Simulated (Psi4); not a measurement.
**WOF4 (SMILES O=[W](F)(F)(F)F), step by step**

Aim: a geometry optimisation (singlet WOF4, B3LYP/def2-SVPD), then a single-point energy (doublet [WOF4]+, UB3LYP/def2-SVPD), then a geometry optimisation (doublet [WOF4]+, UB3LYP/def2-SVPD), then a single-point energy (doublet [WOF4]−, UB3LYP/def2-SVPD), then a geometry optimisation (doublet [WOF4]−, UB3LYP/def2-SVPD) of F4OW. 

Program for the calculation: Psi4 1.11.

## 1. The structure to begin with

The species is WOF4 (6 atoms), meant as a singlet with charge 0. As SMILES, `O=[W](F)(F)(F)F`. The coordinates come from a PBE0-D4/def2-TZVP relaxation. The run starts from this shape.

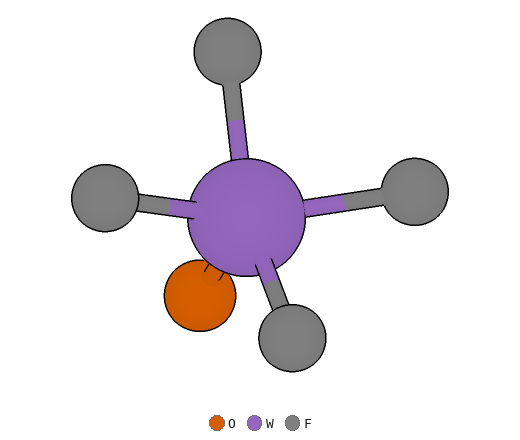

The structure, seen from a chosen angle (oxygen orange, tungsten purple, fluorine grey).

## 2. A structure relaxation at B3LYP/def2-SVPD (density fitting, core potential) (run 1)

f4ow.xyz reads:

```xyz
6
F4OW
O     -1.628740    -0.246930    -0.471180
W     -0.040770    -0.006180    -0.011790
F     -0.123740     1.167320     1.412930
F      0.534690     1.440420    -1.006790
F      0.958650    -1.040750    -1.171390
F      0.299900    -1.313890     1.248240
```

calc.py reads:

```python
import psi4

psi4.set_memory(1600000000)
psi4.set_num_threads(1)
psi4.core.set_output_file('output.dat', False)

with open('f4ow.xyz') as f:
    atoms = ''.join(f.readlines()[2:])
mol = psi4.geometry('0 1\n' + atoms + 'symmetry c1')

psi4.set_options({
    'basis': 'def2-SVPD',
})

result, w = psi4.optimize('b3lyp', molecule=mol, return_wfn=True)
print('E =', round(result, 9))
print(mol.to_string(dtype='xyz', units='Angstrom'))
for k, v in sorted(psi4.core.scalar_variables().items()):
    print(f'{k:45s} {v:18.10f}')
```

Started as:

```bash
python calc.py
```

output.dat:

```text
gradient() will perform analytic gradient computation.

   => Loading Basis Set <=

    Name: DEF2-SVPD
    Role: ORBITAL
    Keyword: BASIS

    !!!  WARNING: ECP capability is in beta. Please check occupations closely.  !!!

         ---------------------------------------------------------
                                   SCF
                              RKS Reference
                        1 Threads,   1525 MiB Core
         ---------------------------------------------------------

  ==> Geometry <==

    Molecular point group: c1
    Full point group: C1

    Geometry (in Angstrom), charge = 0, multiplicity = 1:

       Center              X                  Y                   Z               Mass
    ------------   -----------------  -----------------  -----------------  -----------------
         O           -1.622095779478    -0.245922731299    -0.469262091608    15.994914619570
         W           -0.034125779478    -0.005172731299    -0.009872091608   183.950930920000
         F           -0.117095779478     1.168327268701     1.414847908392    18.998403162730
         F            0.541334220522     1.441427268701    -1.004872091608    18.998403162730
         F            0.965294220522    -1.039742731299    -1.169472091608    18.998403162730
         F            0.306544220522    -1.312882731299     1.250157908392    18.998403162730

  Running in c1 symmetry.

  Rotational constants: A =      0.09221  B =      0.09221  C =      0.06972 [cm^-1]
  Rotational constants: A =   2764.38280  B =   2764.27947  C =   2090.26821 [MHz]
  Nuclear repulsion =  326.344038875797992

  Charge       = 0
  Multiplicity = 1
  Electrons    = 58
  Nalpha       = 29
  Nbeta        = 29

  ==> Algorithm <==

  SCF Algorithm Type is DF.
  DIIS enabled.
  MOM disabled.
  Fractional occupation disabled.
  Guess Type is SAD.
  Energy threshold   = 1.00e-08
  Density threshold  = 1.00e-08
  Integral threshold = 1.00e-12

  ==> Primary Basis <==

  Basis Set: DEF2-SVPD
    Blend: DEF2-SVPD
    Number of shells: 58
    Number of basis functions: 150
    Number of Cartesian functions: 165
    Spherical Harmonics?: true
    Max angular momentum: 3

  Core potential: DEF2-SVPD
    Number of shells: 4
    Number of ECP primitives: 10
    Number of ECP core electrons: 60
    Max angular momentum: 3

  ==> DFT Potential <==

   => LibXC <=

    Version 7.1.2

   => Composite Functional: B3LYP <=

    B3LYP Hyb-GGA Exchange-Correlation Functional

    Deriv               =              1
    GGA                 =           TRUE
    Meta                =          FALSE

    Exchange Hybrid     =           TRUE
    MP2 Hybrid          =          FALSE

   => Exchange Functionals <=

    0.0800   Slater exchange
    0.7200         Becke 88

   => Exact (HF) Exchange <=

    0.2000               HF

   => Correlation Functionals <=

    0.1900   Vosko, Wilk & Nusair (VWN5_RPA)
    0.8100   Lee, Yang & Parr

   => LibXC Density Thresholds  <==

    XC_HYB_GGA_XC_B3LYP:  1.00E-15

   => Molecular Quadrature <=

    Radial Scheme          =       TREUTLER
    Pruning Scheme         =           NONE
    Nuclear Scheme         =       TREUTLER

    Blocking Scheme        =         OCTREE
    BS radius alpha        =              1
    Pruning alpha          =              1
    Radial Points          =             75
    Spherical Points       =            302
    Total Points           =         131213
    Total Blocks           =           1059
    Max Points             =            256
    Max Functions          =            146
    Weights Tolerance      =       1.00E-15

   => Loading Basis Set <=

    Name: (DEF2-SVPD AUX)
    Role: JKFIT
    Keyword: DF_BASIS_SCF

  ==> Integral Setup <==

  DFHelper Memory: AOs need 0.111 GiB; user supplied 0.650 GiB.
  SCF_SUBTYPE=INCORE selected. In-core MEM_DF algorithm will be used.
  Using in-core AOs.

  ==> MemDFJK: Density-Fitted J/K Matrices <==

    J tasked:                   Yes
    K tasked:                   Yes
    wK tasked:                   No
    Memory [MiB]:               665
    Algorithm:                 Core
    Schwarz Cutoff:           1E-12
    Mask sparsity (%):       1.0578
    Fitting Condition:        1E-10

   => Auxiliary Basis Set <=

  Basis Set: (DEF2-SVPD AUX)
    Blend: DEF2-UNIVERSAL-JKFIT
    Number of shells: 170
    Number of basis functions: 612
    Number of Cartesian functions: 806
    Spherical Harmonics?: true
    Max angular momentum: 6

  Cached 100.0% of DFT collocation blocks in 0.467 [GiB].

  Minimum eigenvalue in the overlap matrix is 9.0912662499E-04.
  Reciprocal condition number of the overlap matrix is 1.1856926164E-04.
    Using symmetric orthogonalization.

  ==> Pre-Iterations <==

  SCF Guess: Superposition of Atomic Densities via on-the-fly atomic UHF (no occupation information).

   -------------------------
    Irrep   Nso     Nmo
   -------------------------
     A        150     150
   -------------------------
    Total     150     150
   -------------------------

  ==> Iterations <==

                           Total Energy        Delta E     RMS |[F,P]|

[... 2 lines left out ...]
   @DF-RKS iter   2:  -530.80151573969647    9.91439e+00   2.87621e-02 ADIIS/DIIS
[... 5 lines left out ...]
   @DF-RKS iter   8:  -541.62767200043709   -2.31272e-04   1.23261e-05 DIIS
[... 5 lines left out ...]
   @DF-RKS iter  14:  -541.62767335325202   -2.72848e-12   1.54287e-08 DIIS
[... 39 lines left out ...]
    One-Electron Energy =               -1422.1856053407348099
[... 19 lines left out ...]
 Dipole X            :         -3.2787345            3.4207157            0.1419812
[... 139 lines left out ...]
	   Step    Total Energy     Delta E     Max Force     RMS Force      Max Disp      RMS Disp   ~
[... 147 lines left out ...]
   @DF-RKS iter   1:  -541.62808423488900   -5.12918e-02   1.95566e-04 ADIIS/DIIS
[... 5 lines left out ...]
   @DF-RKS iter   7:  -541.62836636182669   -3.67004e-09   1.42114e-07 DIIS
[... 16 lines left out ...]
  @DF-RKS Final Energy:  -541.62836636201177
[... 8 lines left out ...]
    VV10 Nonlocal Energy =                  0.0000000000000000
[... 111 lines left out ...]
	                                 ==> Convergence Check <==
[... 120 lines left out ...]
   @DF-RKS iter   0:  -541.65184431230261   -5.41652e+02   2.44424e-03
[... 5 lines left out ...]
   @DF-RKS iter   6:  -541.62918796797271   -2.34252e-08   1.81901e-07 DIIS
[... 11 lines left out ...]
    Final Occupation by Irrep:
[... 13 lines left out ...]
    Empirical Dispersion Energy =           0.0000000000000000
[... 62 lines left out ...]
    Weights Tolerance      =       1.00E-15
[... 162 lines left out ...]
                           Total Energy        Delta E     RMS |[F,P]|
[... 6 lines left out ...]
   @DF-RKS iter   5:  -541.62927607705899   -4.77712e-09   4.07291e-07 DIIS
[... 16 lines left out ...]
  @DF-RKS Final Energy:  -541.62927607840959
[... 8 lines left out ...]
    VV10 Nonlocal Energy =                  0.0000000000000000
[... 111 lines left out ...]
	                                 ==> Convergence Check <==
[... 114 lines left out ...]
   @DF-RKS iter   0:  -541.62993986373942   -5.41630e+02   6.95616e-05
[... 5 lines left out ...]
   @DF-RKS iter   6:  -541.62924125952634   -8.90168e-11   1.97636e-08 DIIS
[... 19 lines left out ...]
    Nuclear Repulsion Energy =            322.7428368851903997
[... 5 lines left out ...]
    Total Energy =                       -541.6292412595315682
[... 112 lines left out ...]
	Measures of convergence in internal coordinates in au.
[... 102 lines left out ...]
   @DF-RKS iter   1:  -541.62915617594558    2.88697e-04   1.61436e-05 DIIS
[... 5 lines left out ...]
   @DF-RKS iter   7:  -541.62915862180364   -2.12594e-11   1.62596e-08 DIIS
[... 19 lines left out ...]
    One-Electron Energy =               -1414.8886148824772135
[... 19 lines left out ...]
 Dipole X            :         -3.1059821            3.2270654            0.1210834
[... 102 lines left out ...]
	   Step    Total Energy     Delta E     Max Force     RMS Force      Max Disp      RMS Disp
[... 109 lines left out ...]
   @DF-RKS iter   2:  -541.62919264422385    4.53735e-05   7.58695e-05 DIIS
[... 5 lines left out ...]
   @DF-RKS iter   8:  -541.62924301785256   -1.25056e-12   5.82452e-09 DIIS
[... 19 lines left out ...]
    Two-Electron Energy =                 597.4348413891450491
[... 19 lines left out ...]
 Dipole Y            :         -0.4430800            0.4625257            0.0194458
[... 103 lines left out ...]
	  Convergence Criteria     1.00e-06 *    3.00e-04 *             o    1.20e-03 *             o
[... 108 lines left out ...]
   @DF-RKS iter   3:  -541.62926638208330   -7.34232e-05   6.24140e-06 DIIS
[... 5 lines left out ...]
   @DF-RKS iter   9:  -541.62926673153152   -1.70530e-12   2.64985e-09 DIIS
[... 19 lines left out ...]
    Two-Electron Energy =                 597.5506753261196309
[... 19 lines left out ...]
 Dipole Y            :         -0.4635158            0.4828498            0.0193340
[... 103 lines left out ...]
	  Convergence Criteria     1.00e-06 *    3.00e-04 *             o    1.20e-03 *             o
[... 108 lines left out ...]
   @DF-RKS iter   3:  -541.62922894982864   -1.22319e-05   2.22950e-06 DIIS
[... 5 lines left out ...]
  Energy and wave function converged.
[... 19 lines left out ...]
    DFT Exchange-Correlation Energy =     -46.9027075778016780
[... 19 lines left out ...]
 Dipole Z            :         -0.8851828            0.9206675            0.0354848
[... 175 lines left out ...]
    Weights Tolerance      =       1.00E-15
[... 36 lines left out ...]
   @DF-RKS iter   4:  -541.62926070208118   -6.65157e-08   1.50592e-06 DIIS
[... 31 lines left out ...]
    Final Occupation by Irrep:
[... 4 lines left out ...]

  @DF-RKS Final Energy:  -541.62926072004325

   => Energetics <=

    Nuclear Repulsion Energy =            322.6984242865851229
    One-Electron Energy =               -1414.9313621956143834
    Two-Electron Energy =                 597.5066335472012042
    DFT Exchange-Correlation Energy =     -46.9029563582151994
    Empirical Dispersion Energy =           0.0000000000000000
    VV10 Nonlocal Energy =                  0.0000000000000000
    Total Energy =                       -541.6292607200432485

Computation Completed

Properties will be evaluated at   0.000000,   0.000000,   0.000000 [a0]

Properties computed using the SCF density matrix

 Multipole Moments:

 ------------------------------------------------------------------------------------
     Multipole            Electronic (a.u.)      Nuclear  (a.u.)        Total (a.u.)
 ------------------------------------------------------------------------------------

 L = 1.  Multiply by 2.5417464519 to convert [e a0] to [Debye]
 Dipole X            :         -3.1066291            3.2290915            0.1224624
 Dipole Y            :         -0.4693849            0.4880869            0.0187019
 Dipole Z            :         -0.9018960            0.9370693            0.0351733
 Magnitude           :                                                    0.1287787

 ------------------------------------------------------------------------------------

	total time  =          7 seconds =       0.12 minutes

         ------------------------------------------------------------
                                   SCF GRAD
         ------------------------------------------------------------

  ==> Geometry <==

    Molecular point group: c1
    Full point group: C1

    Geometry (in Angstrom), charge = 0, multiplicity = 1:

       Center              X                  Y                   Z               Mass
    ------------   -----------------  -----------------  -----------------  -----------------
         O           -1.632820680642    -0.247553804811    -0.472331440031    15.994914619570
         W           -0.032801390479    -0.004962352967    -0.009510121728   183.950930920000
         F           -0.125195993360     1.182803702964     1.431843846880    18.998403162730
         F            0.541888201622     1.459662315293    -1.020158512579    18.998403162730
         F            0.971596035641    -1.054655777824    -1.186852168301    18.998403162730
         F            0.303994702964    -1.331344927127     1.264907825433    18.998403162730

  Nuclear repulsion =  322.698424286585123

   => Molecular Quadrature <=

    Radial Scheme          =       TREUTLER
    Pruning Scheme         =           NONE
    Nuclear Scheme         =       TREUTLER

    Blocking Scheme        =         OCTREE
    BS radius alpha        =              1
    Pruning alpha          =              1
    Radial Points          =             75
    Spherical Points       =            302
    Total Points           =         131215
    Total Blocks           =           1061
    Max Points             =            256
    Max Functions          =            146
    Weights Tolerance      =       1.00E-15

  -Total Gradient:
     Atom            X                  Y                   Z
    ------   -----------------  -----------------  -----------------
       1       -0.000088933744    -0.000014449017    -0.000022500259
       2       -0.000007683179     0.000015624191    -0.000019242740
       3        0.000027955622     0.000132403182     0.000070940028
       4        0.000085787740     0.000058363896    -0.000109175512
       5        0.000094724673    -0.000126290810    -0.000027720908
       6        0.000028514940    -0.000045266100     0.000147529859

	total time  =          4 seconds =       0.07 minutes

    			-----------------------------------------

    			 OPTKING 3.0: for geometry optimizations

    			        with contributions from

    			-----------------------------------------

	                            ===> Fragment 1 <==

	 Z (Atomic Numbers)          Masses                          Geom
	       8.000000            15.994915         -3.08558390 -0.46780889 -0.89257706
	      74.000000            183.950931        -0.06198564 -0.00937749 -0.01797153
	       9.000000            18.998403         -0.23658614  2.23517506  2.70579273
	       9.000000            18.998403          1.02402029  2.75836201 -1.92782019
	       9.000000            18.998403          1.83605041 -1.99301058 -2.24282555
	       9.000000            18.998403          0.57446673 -2.51587729  2.39032936

	 - Coordinate -           - BOHR/RAD -       - ANG/DEG -
	 R(1,2)           =         3.180761           1.683186
	 R(2,3)           =         3.533751           1.869980
	 R(2,4)           =         3.533739           1.869974
[... 41 lines of this table left out ...]
	 O(6,2,4,5)       =        -0.500777         -28.692399

	        --- Internal Coordinate Step in ANG or DEG, aJ/ANG or AJ/DEG ---
	-------------------------------------------------------------------------------
	           Coordinate      Previous         Force          Change          New
	           ----------      --------        ------          ------        ------
	               R(1,2)       1.68319       -0.00097       -0.00005       1.68313
	               R(2,3)       1.86998       -0.00108       -0.00010       1.86988
	               R(2,4)       1.86997       -0.00103       -0.00009       1.86988
[... 41 lines of this table left out ...]
	           O(6,2,4,5)     -28.69240        0.00000        0.00653     -28.68587
	-------------------------------------------------------------------------------

	                                 ==> Convergence Check <==

	Measures of convergence in internal coordinates in au.

	Criteria marked as inactive (o), active & met (*), and active & unmet ( ).

	----------------------------------------------------------------------------------------------
	   Step    Total Energy     Delta E     Max Force     RMS Force      Max Disp      RMS Disp
	----------------------------------------------------------------------------------------------
	  Convergence Criteria     1.00e-06 *    3.00e-04 *             o    1.20e-03 *             o
	----------------------------------------------------------------------------------------------
	    10    -541.62926072   -3.17e-05      1.33e-04 *    4.26e-05 o    1.93e-04 *    9.63e-05 o  ~
	----------------------------------------------------------------------------------------------

Next Geometry in Ang
	Fragment 1 (Ang)

	    O  -1.6326852874  -0.2475328910  -0.4722947264
	    W  -0.0327166647  -0.0049540283  -0.0094808381
	    F  -0.1252370394   1.1827619263   1.4317735390
	    F   0.5418339432   1.4596101785  -1.0201285165
	    F   0.9715134353  -1.0546266985  -1.1868220298
	    F   0.3039524888  -1.3313093314   1.2648520013

    Final optimized geometry and variables:
    Molecular point group: c1
    Full point group: C1

    Geometry (in Angstrom), charge = 0, multiplicity = 1:

    O           -1.632820680642    -0.247553804811    -0.472331440031
    W           -0.032801390479    -0.004962352967    -0.009510121728
    F           -0.125195993360     1.182803702964     1.431843846880
    F            0.541888201622     1.459662315293    -1.020158512579
    F            0.971596035641    -1.054655777824    -1.186852168301
    F            0.303994702964    -1.331344927127     1.264907825433

[set-up sections that repeat, and orbital energies of the middle runs, are left out above]
```

It took 2.2 min on 1 thread of AMD EPYC 7B13 (Zen 3), shared host; peak memory 0.91 GiB.

Step by step:

```
step  energy from the first frame kept (eV)  largest force (eV/Å)
   0                                 0.0000                0.9843
   1                                -0.0189                0.8343
   2                                -0.0412                0.1446
   3                                -0.0436                0.0368
   4                                -0.0427                0.0219
   5                                -0.0404                0.0376
   6                                -0.0427                0.0399
   7                                -0.0434                0.0263
   8                                -0.0423                0.0203
   9                                -0.0432                0.0082
```

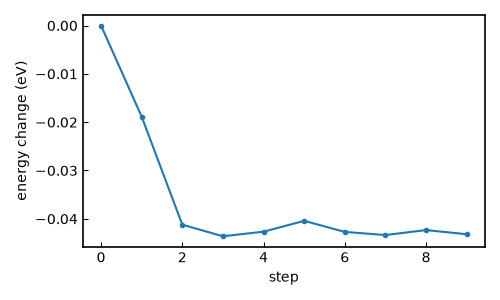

Energy along the run.

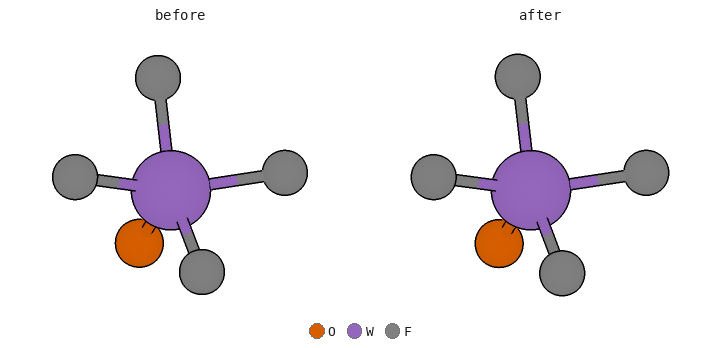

Before and after, at one scale.

After the run. Bond lengths: O1–W2 1.683 Å, W2–F3 1.870 Å, W2–F4 1.870 Å, W2–F5 1.870 Å, W2–F6 1.870 Å. Angles: O1–W2–F3 104.9°, O1–W2–F4 104.9°, O1–W2–F5 104.9°, O1–W2–F6 104.9°, F3–W2–F4 86.2°, F3–W2–F5 150.3°, F3–W2–F6 86.2°, F4–W2–F5 86.2°, F4–W2–F6 150.3°, F5–W2–F6 86.2°.

## 3. The doublet cation: a single-point energy at UB3LYP/def2-SVPD (density fitting, core potential) (run 2)

input.in reads:

```
memory 1600 mb

molecule geom {
  1 2
  O     -1.639465    -0.248561    -0.474249
  W     -0.039446    -0.005970    -0.011428
  F     -0.131840     1.181796     1.429926
  F      0.535244     1.458655    -1.022076
  F      0.964952    -1.055663    -1.188770
  F      0.297350    -1.332352     1.262990
  symmetry c1
}

set basis def2-SVPD
set reference uks

e = energy('b3lyp')
print_variables()
```

Started as:

```bash
psi4 -n 1 input.in input.out
```

input.out, shortened:

```text
[...]
    !!!  WARNING: ECP capability is in beta. Please check occupations closely.  !!!
[...]
  Running in c1 symmetry.
[...]
  Nuclear repulsion =  322.698447944424402
[...]
  Multiplicity = 2
[...]
  Nalpha       = 29
  Nbeta        = 28
[...]
    Number of basis functions: 150
[...]
   @DF-UKS iter   1:  -540.28690132061763    2.34211e-02   9.11255e-03 ADIIS/DIIS
[...]
   @DF-UKS iter  20:  -541.11344374181101   -6.40688e-08   9.73953e-07 DIIS
[...]
   @S^2 Observed:                7.641889270E-01
[...]
  @DF-UKS Final Energy:  -541.11344374181101
   => Energetics <=
    Nuclear Repulsion Energy =            322.6984479444244016
    One-Electron Energy =               -1399.9768422533111334
    Two-Electron Energy =                 582.7236545583946281
    DFT Exchange-Correlation Energy =     -46.5587039913190637
    Empirical Dispersion Energy =           0.0000000000000000
    VV10 Nonlocal Energy =                  0.0000000000000000
    Total Energy =                       -541.1134437418110110
[...]
```

Wall time 27 s (1 thread of AMD EPYC 7B13 (Zen 3), shared host); peak memory 0.8 GiB.

[end of part 1 of 3]
